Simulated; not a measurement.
# Charge states of In_Si in SiC

In on a Si site (In_Si) in SiC (F4̄3m), in a supercell of 54 atoms. The energies are r²SCAN results of an electronic-structure code. Formation energies are given with chemical potentials of the pure elements. For Si that is the Si-rich limit. Other conditions shift all charge states alike, by an amount that depends on the compounds of In too. Each straight piece belongs to one charge state, whose charge is the slope; dots mark the transition levels.

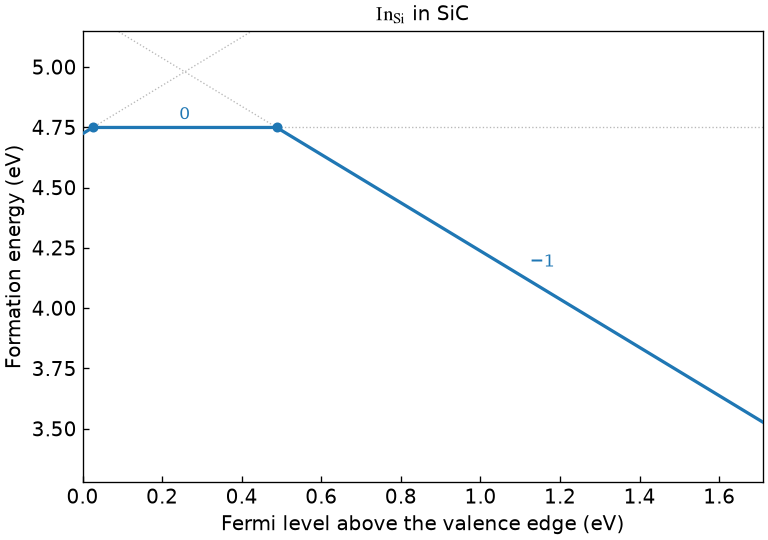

**Which charge state is the lowest with the Fermi level 1.0 eV above the valence edge, and what does the defect cost there?** −1, at 4.24 eV.

**Where is the level ε(+1/0)?** 0.03 eV above the valence edge, which is 1.68 eV below the conduction edge.

**Does it act as a donor or an acceptor when the Fermi level is in the middle of the gap?** As an acceptor: it is negatively charged.

Levels within about 0.2 eV of a band edge can't be told from shallow ones in a cell of 54 atoms. Charge states from +1 to −1 were run. The corrections for finite cell size reach 0.41 eV. The gap is 1.71 eV in r²SCAN, as a rule still less than the measured one. The chemical potential of In is that of the pure element; where a compound with the host's elements holds it more firmly, the true limit is lower, which raises all these energies alike and leaves the levels alone.

Values given without a source come from calculations.

Wall times in the study that this comes from, which may hold more runs than are used here, all on 4 threads of Arm Neoverse V1, shared host:

| run | level | formula | atoms | charge | k-mesh | cutoff | runs | wall time |
| --- | --- | --- | --- | --- | --- | --- | --- | --- |
| relaxation of atoms | r2SCAN | InSi26C27 | 54 | -1 | 2×2×2 | 500 eV | 1 | 2.2 min |
| relaxation of atoms | r2SCAN, spin-polarised | InSi26C27 | 54 | 0 | 2×2×2 | 500 eV | 1 | 10 min |
| relaxation of atoms | r2SCAN | InSi26C27 | 54 | +1 | 2×2×2 | 500 eV | 1 | 7 min |
| relaxation of atoms | r2SCAN, spin-polarised | InSi26C27 | 54 | +1 | 2×2×2 | 500 eV | 1 | 5.5 min |
| relaxation of atoms | r2SCAN | SiC | 2 | 0 | 6×6×6 | 500 eV | 1 | 1.2 s |
| SCF, from a saved state | r2SCAN | InSi26C27 | 54 | -1 | 2×2×2 | 500 eV | 1 | 26 s |
| SCF, from a saved state | r2SCAN, spin-polarised | InSi26C27 | 54 | 0 | 2×2×2 | 500 eV | 3 | 2 to 38 min each |
| SCF and fields at the nuclei, from a saved state | r2SCAN, spin-polarised | InSi26C27 | 54 | 0 | 2×2×2 | 500 eV | 1 | 54 s |
| SCF, from a saved state | r2SCAN | InSi26C27 | 54 | +1 | 2×2×2 | 500 eV | 1 | 33 s |
| SCF and fields at the nuclei, from a saved state | r2SCAN, spin-polarised | InSi26C27 | 54 | +1 | 2×2×2 | 500 eV | 1 | 55 s |
| SCF and bands | r2SCAN | SiC | 2 | 0 | 6×6×6 | 500 eV | 1 | 1.9 s |
| place-levels (post-processing) | r2SCAN | InSi26C27 | 54 | 0 | – | – | 1 | 0.48 s |

Each time is that of one step. Some steps read the files of earlier runs, which need not all be listed here.
